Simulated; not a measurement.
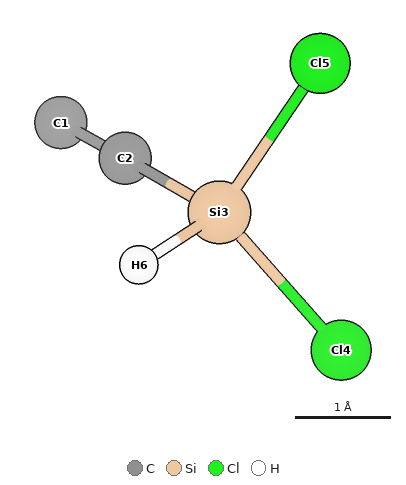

Fig. 1: The input geometry (ball-and-stick view, seen at a tilt; atoms are numbered from 1 in the order of the input). Bond lengths as drawn: Cl–Si 2.04 Å, C–C 1.21 Å, C–Si 1.81 Å and H–Si 1.47 Å.

**Geometry relaxation of C2HCl2Si**

- system: C2HCl2Si, multiplicity 2
- method: PBE0/def2-SVP, UKS

Figures and captions count atoms from 1; the log counts them from 0 in places.

**Output**
```
The last accepted step is kept in runs//last_step.txt (removed where the run ends without a failure and the disk answers)
Functional definition: PBE0
  name "PBE0"
  parameter a = 0.25
  parameter kappa = 0.804
  parameter beta = 0.06672455060314922
  exchange = (1 - a)*pbe_x(kappa = kappa, mu = beta*pi^2/3) + a*exact_x
  correlation = pbe_c(beta = beta)
903 factors; integrals over basis functions are off by at most 2.9e-4 eV
mean field evaluation 1: about -34972.3587 eV, gradient 3.5e1 eV
mean field evaluation 2: about -34839.1308 eV, gradient 1.2e2 eV
mean field evaluation 4: about -34984.1565 eV, gradient 9.4e0 eV
mean field evaluation 8: about -34984.8121 eV, gradient 4.0e-1 eV
mean field evaluation 16: about -34984.8472 eV, gradient 2.1e-2 eV
mean field evaluation 32: about -34983.9724 eV, gradient 8.6e0 eV
mean field -34984.84727776 eV, -1285.6694238764 hartree, gradient 1.0e-5 eV, S^2 0.790667; 4 other end points of the search recorded, 0 dependent functions left out
the calculation of the forces begins
reference -34984.84729970 eV, -1285.6694246828 hartree; 31, 30 occupied and 56, 57 virtual orbitals, 903 factors
relax step   1: F+E_penalty+E_count = -34984.84727776 eV  Δ(F+E_penalty+E_count) = +0.000e0 eV  max|allowed force component| = 1.704e0 eV/Å  Δτ_max = 0.0000 Å  (90 SCF iters, accepted)
these checks for a lower state are left out or cut short: starts, cluster_reference, orbital_swaps, neighbouring_geometries, increment
903 factors; integrals over basis functions are off by at most 3.0e-4 eV
mean field -34984.87025032 eV, -1285.6702681025 hartree, gradient 1.9e-5 eV, S^2 0.795437; 0 other end points of the search recorded, 0 dependent functions left out
the calculation of the forces begins
reference -34984.87027229 eV, -1285.6702689099 hartree; 31, 30 occupied and 56, 57 virtual orbitals, 903 factors
relax step   2: F+E_penalty+E_count = -34984.87025032 eV  Δ(F+E_penalty+E_count) = -2.297e-2 eV  max|allowed force component| = 1.634e-1 eV/Å  Δτ_max = 0.0202 Å  (50 SCF iters, accepted)
these checks for a lower state are left out or cut short: starts, cluster_reference, orbital_swaps, neighbouring_geometries, increment
903 factors; integrals over basis functions are off by at most 3.0e-4 eV
mean field -34984.87116643 eV, -1285.6703017688 hartree, gradient 9.2e-6 eV, S^2 0.795421; 0 other end points of the search recorded, 0 dependent functions left out
the calculation of the forces begins
reference -34984.87118840 eV, -1285.6703025762 hartree; 31, 30 occupied and 56, 57 virtual orbitals, 903 factors
relax step   3: F+E_penalty+E_count = -34984.87116643 eV  Δ(F+E_penalty+E_count) = -9.161e-4 eV  max|allowed force component| = 6.144e-2 eV/Å  Δτ_max = 0.0074 Å  (41 SCF iters, accepted)
these checks for a lower state are left out or cut short: starts, cluster_reference, orbital_swaps, neighbouring_geometries, increment
903 factors; integrals over basis functions are off by at most 3.0e-4 eV
mean field -34984.87126379 eV, -1285.6703053469 hartree, gradient 1.8e-5 eV, S^2 0.795300; 0 other end points of the search recorded, 0 dependent functions left out
the calculation of the forces begins
reference -34984.87128576 eV, -1285.6703061543 hartree; 31, 30 occupied and 56, 57 virtual orbitals, 903 factors
relax step   4: F+E_penalty+E_count = -34984.87126379 eV  Δ(F+E_penalty+E_count) = -9.736e-5 eV  max|allowed force component| = 7.934e-3 eV/Å  Δτ_max = 0.0021 Å  (39 SCF iters, accepted)
903 factors; integrals over basis functions are off by at most 3.0e-4 eV
mean field evaluation 64: about -34982.4171 eV, gradient 1.7e1 eV
mean field evaluation 96: about -34984.8240 eV, gradient 2.6e0 eV
```

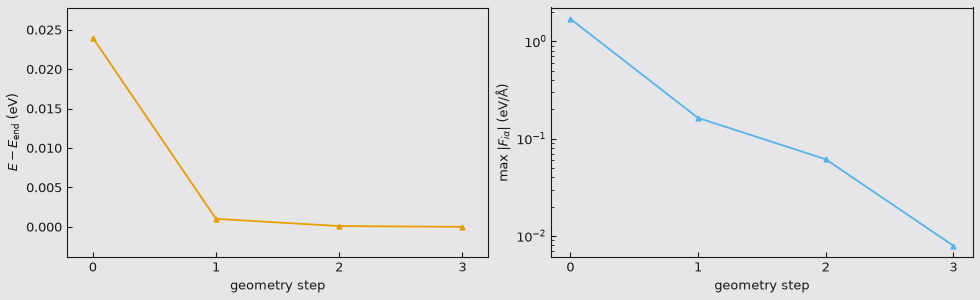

Fig. 2: Progress of the relaxation, step by step (the first geometry is step 0 here and step 1 in the log).

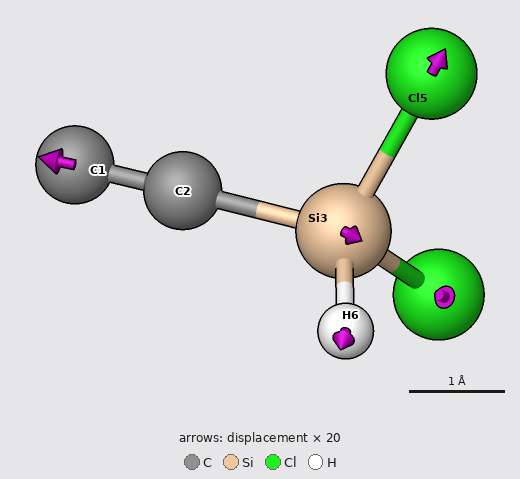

Fig. 3: The starting structure with the displacements as pink arrows, magnified 20 times (ball-and-stick view, seen at a tilt). The two geometries are laid on each other by the best rigid fit. Over 3 geometry steps the energy falls by 0.024 eV. The largest force component goes from 1.7 to 0.0079 eV/Å. C1 moves most after the best rigid fit: 0.021 Å. Largest moves by element: C 0.021 Å, Cl 0.016 Å, H 0.015 Å, Si 0.013 Å. Distances before and after: C1–C2 1.205 → 1.223 Å, C2–Si3 1.807 → 1.823 Å, Si3–Cl4 2.037 → 2.051 Å, Si3–H6 1.472 → 1.478 Å. (Atoms are counted from 1 in the order of the input.)

```
mean field -34984.87126379 eV, -1285.6703053469 hartree, gradient 1.8e-5 eV, S^2 0.795300; 5 other end points of the search recorded, 0 dependent functions left out
the calculation of the forces begins
reference -34984.87128576 eV, -1285.6703061543 hartree; 31, 30 occupied and 56, 57 virtual orbitals, 903 factors
Total energy: -34984.87128576 eV, -1285.6703061543 hartree
Atom 0 at     0.224154    -0.676157     1.901269 Å, force     0.005312    -0.001956    -0.000930 eV/Å
Atom 1 at     0.127573    -0.286148     0.746608 Å, force    -0.007934     0.001870     0.004877 eV/Å
Atom 2 at     0.015405     0.285408    -0.981117 Å, force     0.001900     0.001580    -0.007914 eV/Å
Atom 3 at    -1.523881    -0.704942    -1.905623 Å, force     0.000120    -0.000165     0.001009 eV/Å
Atom 4 at    -0.358475     2.301615    -0.986648 Å, force    -0.000005    -0.000462     0.000901 eV/Å
Atom 5 at     1.274125     0.020224    -1.709790 Å, force     0.000606    -0.000866     0.002057 eV/Å
Dipole moment:     0.193143    -0.095379     0.067180 e Å
```

**Trajectory as extended XYZ (Å, eV, eV/Å), 4 frames, from step=1 to step=4**
```
6
Properties=species:S:1:pos:R:3:forces:R:3 step=1 energy=-34984.84728
C     0.2221   -0.6693    1.8816    0.1474  -0.5776   1.7040
C     0.1277   -0.2852    0.7432   -0.1295   0.4586  -1.3368
Si    0.0127    0.2827   -0.9689    0.1562   0.0127  -0.2385
Cl   -1.5106   -0.6984   -1.8992   -0.2472  -0.1626  -0.1187
Cl   -0.3537    2.2862   -0.9869   -0.0634   0.3108   0.0262
H     1.2607    0.0240   -1.7051    0.1365  -0.0419  -0.0362
6
Properties=species:S:1:pos:R:3:forces:R:3 step=2 energy=-34984.87025
C     0.2226   -0.6738    1.8958    0.0058   0.0009  -0.0110
C     0.1281   -0.2845    0.7406   -0.0015  -0.0490   0.1634
Si    0.0164    0.2849   -0.9807   -0.0864   0.0763  -0.1403
Cl   -1.5264   -0.7104   -1.9034    0.0616   0.0499   0.0262
Cl   -0.3574    2.3053   -0.9816    0.0106  -0.0816  -0.0140
H     1.2756    0.0185   -1.7061    0.0099   0.0036  -0.0243
6
Properties=species:S:1:pos:R:3:forces:R:3 step=3 energy=-34984.87117
C     0.2236   -0.6760    1.9016    0.0040   0.0053  -0.0231
C     0.1282   -0.2864    0.7465   -0.0035  -0.0171   0.0614
Si    0.0165    0.2845   -0.9796   -0.0224   0.0269  -0.0599
Cl   -1.5241   -0.7038   -1.9059    0.0103   0.0001   0.0098
Cl   -0.3593    2.3012   -0.9874    0.0059  -0.0113   0.0063
H     1.2739    0.0205   -1.7105    0.0057  -0.0039   0.0056
6
Properties=species:S:1:pos:R:3:forces:R:3 step=4 energy=-34984.87126
C     0.2242   -0.6762    1.9013    0.0053  -0.0020  -0.0009
C     0.1276   -0.2861    0.7466   -0.0079   0.0019   0.0049
Si    0.0154    0.2854   -0.9811    0.0019   0.0016  -0.0079
Cl   -1.5239   -0.7049   -1.9056    0.0001  -0.0002   0.0010
Cl   -0.3585    2.3016   -0.9866    0.0000  -0.0005   0.0009
H     1.2741    0.0202   -1.7098    0.0006  -0.0009   0.0021
```

The run was set up as follows.

**Input file**
```yaml
crystal:
  periodic: [false, false, false]
  atoms:
    - {symbol: C, position_ang: [0.222100, -0.669300, 1.881600]}
    - {symbol: C, position_ang: [0.127700, -0.285200, 0.743200]}
    - {symbol: Si, position_ang: [0.012700, 0.282700, -0.968900]}
    - {symbol: Cl, position_ang: [-1.510600, -0.698400, -1.899200]}
    - {symbol: Cl, position_ang: [-0.353700, 2.286200, -0.986900]}
    - {symbol: H, position_ang: [1.260700, 0.024000, -1.705100]}
basis:
  gaussian: {orbitals: def2-SVP}
total_charge: 0
magnetization: {spin_polarized: true, initial_magnetization: 1}
hamiltonian: {xc: pbe0}
relax: {}
```

Launch command:
```bash
dft run run.yaml --threads 1 --pin off --max-ram 3480MiB --events-out events.jsonl --progress --plain --runs-dir runs
```

**Summary**

| quantity | value |
| --- | --- |
| outcome | converged |
| total energy | −1285.670306 hartree |
| basis functions | 87 |
| largest force | 0.009 eV/Å |
| ⟨S²⟩ | 0.795 |
| SCF solution under orbital rotations | stable |
| dipole moment | 1.08 D |
| hardware | 1 thread of Arm Neoverse V1, 24 GiB of memory available, shared host |
| wall time | 47 s |
| peak memory | 0.25 GiB |
